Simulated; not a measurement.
# Structure: Bismuthene, 4 layers

Bismuthene, 4 layers; a = 4.453 Å in the plane. The picture shows the structure after relaxing cell and atoms with PBE with D3(BJ) dispersion.

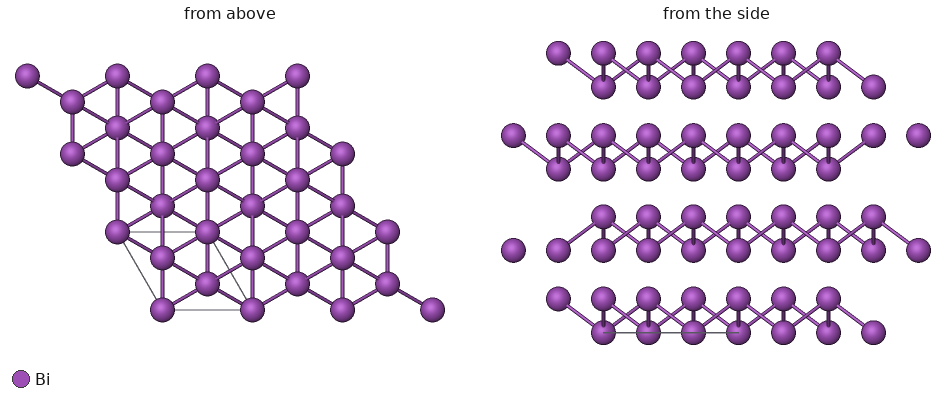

Four layers lie on one another. The gap between them, from the highest nuclei of one to the lowest of the next, measures 2.36 or 2.40 Å, and no bonds cross it. The closest atoms on its two sides are 3.52 Å apart. Around each Bi lie three Bi, 3.06–3.07 Å away.

Run time: 4.8 min on 4 threads of Arm Neoverse V1, shared host (cell relaxation, PBE-D3(BJ), Bi, 8 atoms, k-mesh 12×12×1, cutoff 420 eV).
